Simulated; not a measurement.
# ZrGeTe3 (built on the sites of a database entry of ZrPbO3): a soft mode frozen in

Which phase does ZrGeTe3 (built on the sites of a database entry of ZrPbO3) fall into along its unstable mode, and how much energy does it gain?

Method: DFT PBEsol, scalar-relativistic, plane waves, PAW.

The structure was built from a prototype and need not be the compound's stable phase.

### Step 1. Starting point

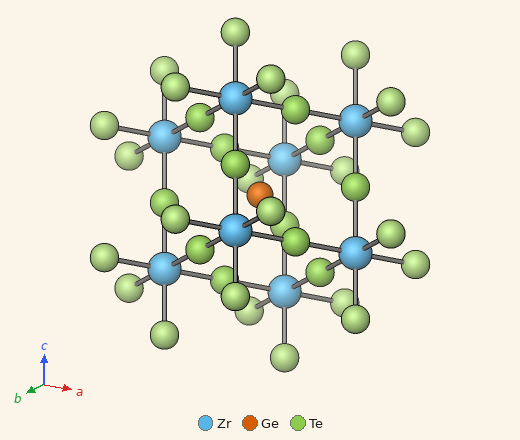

The starting structure, seen from a free direction (zirconium blue, germanium orange, tellurium green). Some periodic images of atoms are drawn too.

### Step 2. Phonons on a q mesh

The cell comes from relaxations at this level that are not shown. Stability and thermal properties need the whole zone. Linear response on a 2×2×2 q mesh gives force constants as far as a supercell of that size would.

The input, input.yaml:

```yaml
crystal:
  lattice:
    - [5.4945053089, 0.0, 0.0]
    - [0.0, 5.4945053089, 0.0]
    - [0.0, 0.0, 5.4945053089]
  atoms:
    - { symbol: Zr, position: [0.0, 0.0, 0.0] }
    - { symbol: Ge, position: [0.5, 0.5, 0.5] }
    - { symbol: Te, position: [0.5, 0.0, 0.0] }
    - { symbol: Te, position: [0.0, 0.0, 0.5] }
    - { symbol: Te, position: [0.0, 0.5, 0.0] }
kpoints:
  mp_grid: { grid: [6, 6, 6] }
hamiltonian:
  xc: pbesol
scf:
  occupations: { method: methfessel_paxton, width: 0.15 }
output:
  eigenvalues: true
phonons:
  method: dfpt
  qmesh: [2, 2, 2]
  temperatures: { t_max: 1000, t_step: 50 }
  qpath:
    path:
      - [[0.0, 0.0, 0.0], [0.0, 0.5, 0.0], [0.5, 0.5, 0.0], [0.0, 0.0, 0.0], [0.5, 0.5, 0.5], [0.0, 0.5, 0.0]]
      - [[0.5, 0.5, 0.5], [0.5, 0.5, 0.0]]
    npoints: 10
```

Started as:

```bash
dft run input.yaml --threads 8 --pin off --max-ram 14336MiB --backend cpu --events-out ev --progress --plain --runs-dir out
```

Numbers of over 12 decimals in the logs are rounded to 6 here.

The program printed:

```text
Engine: dft, aarch64-unknown-linux-gnu
Pseudopotentials: kind: paw
Pseudopotential: Zr, paw, valence charge 12, recommended cutoff 420 eV (normal), Zr.paw
Pseudopotential: Ge, paw, valence charge 14, recommended cutoff 420 eV (normal), Ge.paw
Pseudopotential: Te, paw, valence charge 16, recommended cutoff 420 eV (normal), Te.paw
Functional definition: PBEsol
  exchange = pbesol_x
  correlation = pbesol_c
Crystal: 5 atoms, lattice volume = 165.877 Å³
Basis set: ecut = 420 eV, 3239 PW (Γ), exchange–correlation on 80×80×80 points (8 copies of the dense FFT grid, shifted against one another)
Bands: 45, of which v1, the nominal top of the filled ones, is band 37 counted from 1 (36 counted from 0)
Symmetry: 48 space group operations
k-points: 20 of 216
Non-local potential: Zr, projectors of the file, l = 0: 3, l = 1: 2, l = 2: 2, l = 3: 2
Non-local potential: Ge, projectors of the file, l = 0: 2, l = 1: 2, l = 2: 3, l = 3: 1
Non-local potential: Te, projectors of the file, l = 0: 2, l = 1: 2, l = 2: 2, l = 3: 2
PAW form: soft (Blöchl's): semilocal exchange-correlation on the pseudo side does not see the compensation charge
PAW frozen core: Zr, regenerated for the run's functional, and the local potential with it (the file was generated under x = pbe(κ = 0.804, μ = 0.219515), c = pbe(β = 0.066725))
PAW frozen core: Ge, regenerated for the run's functional, and the local potential with it (the file was generated under x = pbe(κ = 0.804, μ = 0.219515), c = pbe(β = 0.066725))
PAW frozen core: Te, regenerated for the run's functional, and the local potential with it (the file was generated under x = pbe(κ = 0.804, μ = 0.219515), c = pbe(β = 0.066725))
PAW one-centre angular grid: Zr, 590 points (default); XC on 64 Gauss nodes
PAW one-centre angular grid: Ge, 590 points (default); XC on 64 Gauss nodes
PAW one-centre angular grid: Te, 590 points (default); XC on 64 Gauss nodes
Initial density: superposition of atomic densities (neutral atoms: chi_scale 0, normalization atom), corrected by the library's trained network
Initial wavefunctions: pseudopotential atomic-orbital guess
Functional: x = pbesol(κ = 0.804, μ = 0.123457), c = pbesol(β = 0.046)
SCF iter   1: F=—  HF=-29085.830716 eV  |F-HF|=—  |Δ(HF+E_count)|=         —  Δρ=2.47e-3  dr2=1.69e-2  ethr=1.77e-3  ⟨swp⟩=6.7  Hψ=3615  notcnv=0
preconditioner: auto → LDOS  [metal: Δε(μ)=0.018 eV  Ē_g=6.660 eV  σ=0.150 eV  W_gap=0.10  n_scr=32 (ndim 8)  ℏωp=14.7 eV  f_vac=0.017  D(μ)=6.69/eV (n_scr^D=56)  β→1.0]
SCF iter   2: F=—  HF=-29085.828067 eV  |F-HF|=—  |Δ(HF+E_count)|=   2.65e-3  S|Δr|=    0.00e0  Δρ=1.06e-3  dr2=2.40e-3  ethr=2.29e-5  ⟨swp⟩=2.0  Hψ=1803  notcnv=0
SCF iter   3: F=—  HF=-29085.827760 eV  |F-HF|=—  |Δ(HF+E_count)|=   3.07e-4  S|Δr|=    0.00e0  Δρ=4.84e-4  dr2=7.31e-4  ethr=3.24e-6  ⟨swp⟩=2.0  Hψ=1619  notcnv=0
SCF iter   4: F=—  HF=-29085.827496 eV  |F-HF|=—  |Δ(HF+E_count)|=   2.64e-4  S|Δr|=    0.00e0  Δρ=1.97e-4  dr2=7.02e-5  ethr=9.88e-7  ⟨swp⟩=2.0  Hψ=1148  notcnv=0  defer=1
SCF iter   5: F=—  HF=-29085.827480 eV  |F-HF|=—  |Δ(HF+E_count)|=   1.69e-5  S|Δr|=    0.00e0  Δρ=6.52e-5  dr2=1.26e-5  ethr=9.49e-8  ⟨swp⟩=2.0  Hψ=1619  notcnv=0
SCF iter   6: F=—  HF=-29085.827476 eV  |F-HF|=—  |Δ(HF+E_count)|=   3.77e-6  S|Δr|=    0.00e0  Δρ=2.00e-5  dr2=1.05e-6  ethr=1.71e-8  ⟨swp⟩=2.0  Hψ=1053  notcnv=0
SCF iter   7: F=—  HF=-29085.827477 eV  |F-HF|=—  |Δ(HF+E_count)|=   8.11e-7  S|Δr|=    0.00e0  Δρ=3.98e-6  dr2=4.29e-8  ethr=1.42e-9  ⟨swp⟩=2.0  Hψ=1606  notcnv=0
SCF iter   8: F=—  HF=-29085.827477 eV  |F-HF|=—  |Δ(HF+E_count)|=  2.33e-10  S|Δr|=    0.00e0  Δρ=7.18e-7  dr2=1.78e-9  ethr=5.80e-11  ⟨swp⟩=2.0  Hψ=1368  notcnv=0
SCF iter   9: F=—  HF=-29085.827477 eV  |F-HF|=—  |Δ(HF+E_count)|=    0.00e0  S|Δr|=    0.00e0  Δρ=1.10e-7  dr2=4.39e-11  ethr=2.40e-12  ⟨swp⟩=2.0  Hψ=1447  notcnv=0
SCF iter  10: F=-29085.827477 eV  HF=-29085.827477 eV  |F-HF|=7.28e-12  |Δ(HF+E_count)|=  1.46e-11  S|Δr|=    0.00e0  Δρ=1.27e-8  dr2=3.58e-13  ethr=1.00e-12  ⟨swp⟩=10.8  Hψ=4565  notcnv=0
SCF 1 converged in 10 iterations: F = -29085.827477 eV  dr2 = 3.58e-13
  greatest PAW one-centre occupation: 0.998 electrons in one spin orbital (limit 2), on the Ge atom at site 1 (counted from 0), in its partial waves of l = 2
Initial density: read from a saved state, or passed on in memory by an earlier SCF of this step, an earlier step, the calling program or the single point that the run made first
iter 1 solved again at ethr=3.21e-7 eV; its pass at ethr=3.10e-3 eV (dr2=2.38e-4 eV) is discarded
SCF iter   1: F=—  HF=-29085.827476 eV  |F-HF|=—  |Δ(HF+E_count)|=         —  Δρ=8.24e-7  dr2=7.66e-10  ethr=3.21e-7  ⟨swp⟩=3.2  Hψ=5739  notcnv=0
eigensolver tolerance schedule: the retry pair's looser diagonalisation over-reported the residual by 310354.49 of it (diagonalisation noise at an unbounded share of the residual, at the tolerance the schedule requests for it); recorded, not acted on — ethr = c·dr2/N_el stays at c = 1.0e-1
preconditioner: auto → LDOS  [metal: Δε(μ)=0.004 eV  Ē_g=6.656 eV  σ=0.150 eV  W_gap=0.02  n_scr=32 (ndim 8)  ℏωp=14.7 eV  f_vac=0.016  D(μ)=6.93/eV (n_scr^D=56)  β→1.0]
SCF iter   2: F=—  HF=-29085.827477 eV  |F-HF|=—  |Δ(HF+E_count)|=   6.26e-7  S|Δr|=    0.00e0  Δρ=9.71e-7  dr2=1.18e-9  ethr=1.03e-12  ⟨swp⟩=4.7  Hψ=3004  notcnv=0
SCF iter   3: F=—  HF=-29085.827477 eV  |F-HF|=—  |Δ(HF+E_count)|=  6.37e-10  S|Δr|=    0.00e0  Δρ=4.56e-7  dr2=2.31e-10  ethr=1.03e-12  ⟨swp⟩=3.0  Hψ=1742  notcnv=0
SCF iter   4: F=—  HF=-29085.827477 eV  |F-HF|=—  |Δ(HF+E_count)|=  2.91e-11  S|Δr|=    0.00e0  Δρ=3.20e-7  dr2=1.12e-10  ethr=1.00e-12  ⟨swp⟩=1.0  Hψ=900  notcnv=0
SCF iter   5: F=—  HF=-29085.827477 eV  |F-HF|=—  |Δ(HF+E_count)|=  2.91e-11  S|Δr|=    0.00e0  Δρ=2.03e-7  dr2=4.46e-11  ethr=1.00e-12  ⟨swp⟩=1.0  Hψ=900  notcnv=0
SCF iter   6: F=—  HF=-29085.827477 eV  |F-HF|=—  |Δ(HF+E_count)|=  7.28e-12  S|Δr|=    0.00e0  Δρ=1.54e-7  dr2=2.67e-11  ethr=1.00e-12  ⟨swp⟩=1.0  Hψ=900  notcnv=0
SCF iter   7: F=—  HF=-29085.827477 eV  |F-HF|=—  |Δ(HF+E_count)|=  1.46e-11  S|Δr|=    0.00e0  Δρ=1.16e-7  dr2=1.54e-11  ethr=1.00e-12  ⟨swp⟩=1.0  Hψ=900  notcnv=0
SCF iter   8: F=-29085.827477 eV  HF=-29085.827477 eV  |F-HF|=2.91e-11  |Δ(HF+E_count)|=  7.28e-12  S|Δr|=    0.00e0  Δρ=8.36e-8  dr2=8.22e-12  ethr=1.00e-12  ⟨swp⟩=2.8  Hψ=1752  notcnv=0
SCF 2 converged in 8 iterations: F = -29085.827477 eV  dr2 = 8.22e-12
phonons: the bands overlap, so this run is a metal and interpolates without the dipole-dipole term. If the crystal is really an insulator or semiconductor, its LO-TO splitting is missing
NSCF: frozen V_eff on 20 k-points
WARN: eigensolver did not converge (k=15): 1 band(s) unlocked after 20 sweeps at ethr=1.57e-12 eV (storage-precision floor; scheduled 1.00e-12 eV) (lowest unlocked band 44, counted from 0; max residual 5.09e-6 eV among the unlocked bands, 5.09e-6 eV over every band; other slots of this pass that fall short are told together in one closing line; warning suppressed until the next SCF loop or pass starts)
NSCF: frozen V_eff on 64 k-points
DFPT response loops at q = (0, 0, 0) (fractional): preconditioner auto → Kerker (q_TF=auto, 2.385 Å⁻¹) (partly filled bands, converged f_vac=0.016); β = 1.00, the filter's whole step (`scf.mixing.beta` (0.50) is not read by the response loops under this deck's `scf.mixing.preconditioner`; to damp them name `kerker` or `kerker_dos`, under which they read `scf.mixing.beta`, and type it under 1.00, their step now; both keys bind the ground state too); Broyden in place of MSR1
NSCF: frozen V_eff on 128 k-points
DFPT response loops at q = (0, 0, -0.5) (fractional): mixed as the last ones told, above
NSCF: frozen V_eff on 128 k-points
DFPT response loops at q = (0, -0.5, -0.5) (fractional): mixed as the last ones told, above
NSCF: frozen V_eff on 128 k-points
DFPT response loops at q = (-0.5, -0.5, -0.5) (fractional): mixed as the last ones told, above
SCF converged after 10 iterations
Stability not checked: this state was not tested for a lower state beside it, because cold or Methfessel-Paxton smearing, or corrected tetrahedra, fill the levels in a way that the test cannot read (fill_not_monotonic; see scf.lower_state_search)
Free energy (F): -29085.827477 eV
Harris-Foulkes:  -29085.827477 eV  (|F-HF|=7.28e-12)
Internal energy: -29085.818774 eV  (E = F + TS)
E sigma→0 (E₀):  -29085.825301 eV
Entropy (-TS):   -0.008702 eV (-1.740 meV/atom)
Fermi energy:    7.796015 eV
--- Per-component energies (eV) ---
  E_band       = -1165.390595
  E_kinetic    = 983.515294
  E_local      = -7562.502935  (includes V_loc(G=0)·N_el)
  E_nonlocal   = -428.053605
  E_hartree    = 3965.195928
  E_xc         = -602.800986
  E_vxc        = -563.734398  (∫ρ·V_xc dr)
  E_paw        = -18627.696012  (= ΣΔE_a)
  E_vpaw       = -1525.006476  (= ΣTr[D̂ρ^β])
  E_aug_tail   = -0.000316  (compensation charges beyond the density's cutoff)
  E_ewald      = -6815.684244
  E_core_change = 2.208102  (= ΣΔE_core)
  E_smearing   = -0.008702  (= −TS)
  E_closure    = 0.000000  (closes the sum)
  Σ components = -29085.827477   (vs F -29085.827477, Δ=0.00e0)
--- Band table (eV; the first three rows and the last of 20) ---
  k-point 0: bands = [... 33 lower, 6.8252, 7.1817, 7.1817, 7.1817, 7.7462, 7.7462, 7.7462, 9.4579, ... 4 higher]
  k-point 1: bands = [... 33 lower, 6.5899, 6.6683, 7.1406, 7.1406, 7.7592, 8.3844, 8.3844, 8.8020, ... 4 higher]
  k-point 2: bands = [... 33 lower, 6.1316, 6.3976, 7.2958, 7.2958, 7.7858, 7.9724, 8.4941, 8.4941, ... 4 higher]
  k-point 19: bands = [... 33 lower, 4.3182, 8.3320, 8.3320, 8.3320, 8.4503, 8.4503, 8.4503, 10.9905, ... 4 higher]
--- Phonons (Γ-DFPT): 4 representative perturbations + reference (Σ response iterations 12) ---
  ASR residual: 1.022e-4 → 0.000e0 eV/Å²; symmetrization residual: 2.427e-5 eV/Å²
  ASR residual per site (eV/Å²): 1.93e-5 1.69e-5 1.02e-4 1.02e-4 1.02e-4
  Γ frequencies (cm⁻¹): -117.98 -117.98 -117.98 -79.71 -79.71 -79.71 -52.22 -52.22 -52.22 0.00 0.00 0.00 215.55 215.55 215.55
--- Phonons (arbitrary-q DFPT): 4 irreducible q on the 2×2×2 mesh ---
  q = [0.0000, 0.0000, 0.0000] (star 1, of the zone-centre solve; hermiticity 3.88e-6, symmetrization 7.17e-12): -117.98 -117.98 -117.98 -79.71 -79.71 -79.71 -52.22 -52.22 -52.22 -0.00 0.00 0.00 215.55 215.55 215.55
  q = [0.0000, 0.0000, -0.5000] (star 3, 9 solved perturbations in 504 linear systems a pass and spin channel, the states on 64 of 216 k-point pairs; hermiticity 1.10e-6, symmetrization 1.87e-11): -113.47 -113.47 -89.44 -80.90 -70.49 -70.49 -46.34 -46.34 -27.91 10.16 10.16 173.75 184.69 219.10 219.10
  q = [0.0000, -0.5000, -0.5000] (star 3, 9 solved perturbations in 504 linear systems a pass and spin channel, the states on 64 of 216 k-point pairs; hermiticity 2.12e-6, symmetrization 3.71e-12): -122.40 -122.40 -102.92 -92.43 -52.86 -45.76 -45.76 -31.02 -31.02 55.47 161.05 164.79 164.79 194.02 222.06
  q = [-0.5000, -0.5000, -0.5000] (star 1, 4 solved perturbations in 184 linear systems a pass and spin channel, the states on 64 of 216 k-point pairs; hermiticity 1.89e-6, symmetrization 2.51e-11): -110.21 -110.21 -110.21 -91.91 -91.91 -91.91 62.08 62.08 62.08 155.53 155.53 155.53 156.00 156.00 204.12
  sum rule: each row above includes the acoustic sum rule's correction from the zone centre's row sums; it moved no ω² by more than (0.47 cm⁻¹)²
  mesh force constants: q→R imaginary residual 4.58e-18; ASR residual 1.022e-4 → 0.000e0 eV/Å²; symmetrization residual 8.882e-15 eV/Å²
  interpolated dispersion: 62 rows × 15 modes
  density of states and harmonic sums: on the 12×12×12 q-mesh, interpolated from the force constants of a 2×2×2 supercell (no non-analytic term)
  largest difference from the sums on the solved wave vectors: F 2.78e-1 eV, S 3.87e-4 and C_V 1.11e-4 eV/K
  zero-point energy: 0.058178 eV/cell   skipped modes (ω ≤ 0): 665, of them read as no rigid motion or as one in doubt: 662 (7.732e0 modes/cell left out, lowest -122.40 cm⁻¹)   left out of the sums: 5.16e-1 of the cell's modes: C_V's classical limit lies that fraction below 3 k_B per atom; for a crystal, a wire or a layer, F and S can be off by more, and a phonons.interpolated_qmesh denser along its periods is the remedy for the sampling
```

Elapsed: 2.6 min, on 8 threads of Arm Neoverse V2, shared host; peak memory 1.8 GiB; 19 min of CPU time.

The column dr2 measures how far the density is from self-consistency, as an energy; F and HF (Harris–Foulkes) agree once it is small.

This step gave:

```yaml
volume_per_atom: 33.18 Å³
gap_on_the_k_mesh: 0 eV
sum_rule_residual_before_enforcement: 1.02e-4 eV/Å²
lowest_frequency_on_the_path: -122.4 cm⁻¹
point_group: m-3m
highest_frequency_on_the_path_or_at_a_solved_wavevector: 222.1 cm⁻¹
highest_optical_mode_at_the_zone_centre_no_lo_to_term: 215.6 cm⁻¹
lowest_optical_zone_centre_mode: -118.0 cm⁻¹
lowest_mode_on_the_q_mesh_acoustic_modes_at_gamma_apart: -122.4 cm⁻¹
```

Frequencies (cm⁻¹) solved at each irreducible wavevector; negative means imaginary. Frequencies by wavevector, by row:

```
q in reciprocal lattice units  star  mode 1  mode 2  mode 3  mode 4  mode 13  mode 14  mode 15
                        0 0 0     1    -118    -118    -118   -79.7    215.6    215.6    215.6
                     0 0 -0.5     3  -113.5  -113.5   -89.4   -80.9    184.7    219.1    219.1
                  0 -0.5 -0.5     3  -122.4  -122.4  -102.9   -92.4    164.8      194    222.1
               -0.5 -0.5 -0.5     1  -110.2  -110.2  -110.2   -91.9      156      156    204.1
```

Interpolated from a 2×2×2 q mesh. The phonon branches at the labelled points (cm⁻¹):

```
    point  branch 1  branch 2  branch 3  branch 4  branch 12  branch 13  branch 14  branch 15
        Γ      -118      -118      -118       -80          0        216        216        216
        X      -114      -114       -89       -81        174        185        219        219
        M      -122      -122      -103       -92        165        165        194        222
        Γ      -118      -118      -118       -80          0        216        216        216
        R      -110      -110      -110       -92        156        156        156        204
        X      -114      -114       -89       -81        174        185        219        219
jump to R      -110      -110      -110       -92        156        156        156        204
        M      -122      -122      -103       -92        165        165        194        222
```

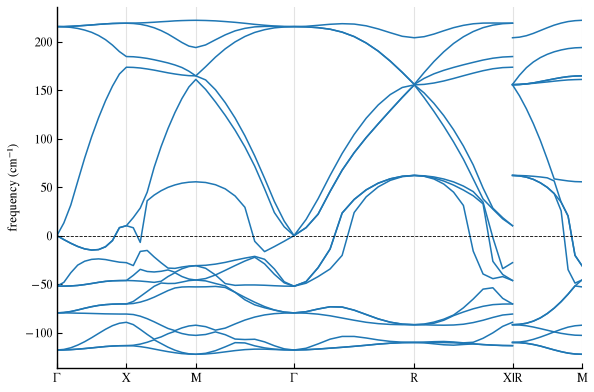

Phonon branches along the path.

Symmetry leaves 4 wavevectors to solve. The lowest mode among them, the acoustic zeros apart, lies at q = (0, -0.5, -0.5) and is imaginary, 122.4i cm⁻¹, so the energy falls along it.

### Step 3. The mode frozen in, largest atomic shift 0 Å

The mode followed lies at q = (0, -0.5, -0.5) with frequency 122.4i cm⁻¹ and is 2-fold degenerate, the softest among the wavevectors solved. At small amplitude the distorted cell has space group no. 51 by a symmetry search on the positions. The undistorted cell that holds it gives the zero of energy on the same k mesh.

System of this step: ZrGeTe3 (built on the sites of a database entry of ZrPbO3). Symmetry: Pm-3m, No. 221, cubic system. Conventional cell: a = 5.495 Å, b = 5.495 Å, c = 5.495 Å, α = 90.00°, β = 90.00°, γ = 90.00°. Nearest to Zr lie 6 Te at 2.75 Å. Ge has 12 Te at 3.89 Å nearest. Nearest to Te lie 2 Zr at 2.75 Å. Te has 2 Zr at 2.75 Å nearest. Farther neighbours and most contacts between anions are not listed.

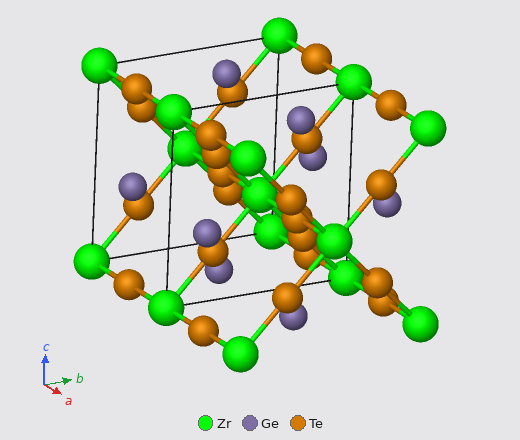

The cell of this step (zirconium green, germanium purple, tellurium orange). 2×1×1 cells are drawn. Some periodic images of atoms are drawn too.

The input, input.yaml:

```yaml
crystal:
  lattice:
    - [-5.4945053089, 0.0, 0.0]
    - [0.0, -5.4945053089, -5.4945053089]
    - [0.0, -5.4945053089, 5.4945053089]
  atoms:
    - { symbol: Zr, position: [1.0, 1.0, 0.0] }
    - { symbol: Zr, position: [1.0, 0.5, 0.5] }
    - { symbol: Ge, position: [0.5, 0.0, 0.5] }
    - { symbol: Ge, position: [0.5, 0.5, 0.0] }
    - { symbol: Te, position: [0.5, 0.5, 0.5] }
    - { symbol: Te, position: [0.5, 0.0, 0.0] }
    - { symbol: Te, position: [0.0, 0.25, 0.75] }
    - { symbol: Te, position: [0.0, 0.75, 0.25] }
    - { symbol: Te, position: [1.0, 0.75, 0.75] }
    - { symbol: Te, position: [1.0, 0.25, 0.25] }
kpoints:
  mp_grid: { grid: [6, 4, 4] }
hamiltonian:
  xc: pbesol
scf:
  occupations: { method: methfessel_paxton, width: 0.15 }
output:
  forces: true
  stress: true
  eigenvalues: true
```

The program printed:

```text
[...]
Crystal: 10 atoms, lattice volume = 331.754 Å³
Basis set: ecut = 420 eV, 6455 PW (Γ), exchange–correlation on 80×108×108 points (8 copies of the dense FFT grid, shifted against one another)
Bands: 89, of which v1, the nominal top of the filled ones, is band 74 counted from 1 (73 counted from 0)
Symmetry: 32 space group operations
[...]
k-points: 24 of 96
[...]
k-point 0: bands = [... 70 lower, 7.1803, 7.1803, 7.1812, 7.5469, 7.7393, 7.7397, 7.7397, 8.2648, ... 11 higher]
  k-point 1: bands = [... 70 lower, 6.8198, 6.8847, 6.9175, 7.7731, 7.8359, 8.1115, 8.2885, 8.3065, ... 11 higher]
  k-point 2: bands = [... 70 lower, 6.5311, 6.5311, 7.2161, 7.2161, 8.0115, 8.0115, 8.2132, 8.2132, ... 11 higher]
  k-point 23: bands = [... 70 lower, 5.6223, 5.6223, 7.5461, 7.5461, 8.2784, 8.2784, 9.1118, 9.1118, ... 11 higher]
[key lines of the parts left out:]
SCF converged after 7 iterations
Free energy (F): -58171.690226 eV
Fermi energy:    7.807294 eV
P = ⅓ Tr σ = -0.0364 GPa (-0.364 kbar)
```

Run time: 5.5 s. Hardware: 8 threads; peak memory 1.7 GiB.

This step gave:

```yaml
pressure: -0.03644 GPa
energy_from_the_undistorted_cell: 0 meV/atom
```

The run ends at a pressure of -0.04 GPa.

### Step 4. The mode frozen in, largest atomic shift 0.6 Å

The atoms are moved along the unstable eigenvector, the largest shift by 0.6 Å, with the cell fixed.

input.yaml, the sections that differ from step 3:

```yaml
crystal:
  lattice:
    - [-5.4945053089, 0.0, 0.0]
    - [0.0, -5.4945053089, -5.4945053089]
    - [0.0, -5.4945053089, 5.4945053089]
  atoms:
    - { symbol: Zr, position: [1.0, 0.9902316725, 0.0] }
    - { symbol: Zr, position: [1.0, 0.5097683275, 0.5] }
    - { symbol: Ge, position: [0.5, 0.0772160631, 0.5] }
    - { symbol: Ge, position: [0.5, 0.4227839369, 0.0] }
    - { symbol: Te, position: [0.5, 0.4679158705, 0.5] }
    - { symbol: Te, position: [0.5, 0.0320841295, 0.0] }
    - { symbol: Te, position: [0.0, 0.25, 0.75] }
    - { symbol: Te, position: [0.0, 0.75, 0.25] }
    - { symbol: Te, position: [1.0, 0.75, 0.75] }
    - { symbol: Te, position: [1.0, 0.25, 0.25] }
# kpoints, hamiltonian, scf, output: as in step 3
```

The program printed:

```text
[...]
Crystal: 10 atoms, lattice volume = 331.754 Å³
Basis set: ecut = 420 eV, 6455 PW (Γ), exchange–correlation on 80×108×108 points (8 copies of the dense FFT grid, shifted against one another)
Bands: 89, of which v1, the nominal top of the filled ones, is band 74 counted from 1 (73 counted from 0)
Symmetry: 8 space group operations
[...]
k-points: 36 of 96
[...]
k-point 0: bands = [... 70 lower, 7.1263, 7.2340, 7.2933, 7.4759, 7.7537, 7.7675, 8.1143, 8.2621, ... 11 higher]
  k-point 1: bands = [... 70 lower, 6.8060, 6.9594, 7.0676, 7.6821, 7.8585, 8.0898, 8.4051, 8.4572, ... 11 higher]
  k-point 2: bands = [... 70 lower, 6.4281, 6.4281, 7.1780, 7.1780, 8.2636, 8.2636, 8.3095, 8.3095, ... 11 higher]
  k-point 35: bands = [... 70 lower, 5.6762, 5.6762, 7.4723, 7.4723, 8.5638, 8.5638, 9.0342, 9.0342, ... 11 higher]
[key lines of the parts left out:]
SCF converged after 7 iterations
Free energy (F): -58173.216017 eV
Fermi energy:    7.832561 eV
P = ⅓ Tr σ = 0.6113 GPa (6.113 kbar)
```

Run time: 8.4 s. Hardware: 8 threads; peak memory 1.9 GiB; 63 s of CPU time.

Numbers from this step:

| Property | Result |
| --- | --- |
| pressure | 0.6113 GPa |
| energy from the undistorted cell | -152.9 meV/atom |

The energy, extrapolated to zero smearing, is -152.86 meV/atom against the undistorted cell.

The run ends at a pressure of 0.61 GPa, with forces up to 1.5 eV/Å.

(Part 1 of 2 ends here.)

[Logs are printed without paths, hosts, clocks, repeated set-up lines and the standing remarks that a program may print on its own settings, such as how far it seeks lower states.]

[Hosts, paths, dates, database ids (printed as entryN), source tags and the programs' standing remarks are cut or masked in the printed files.]
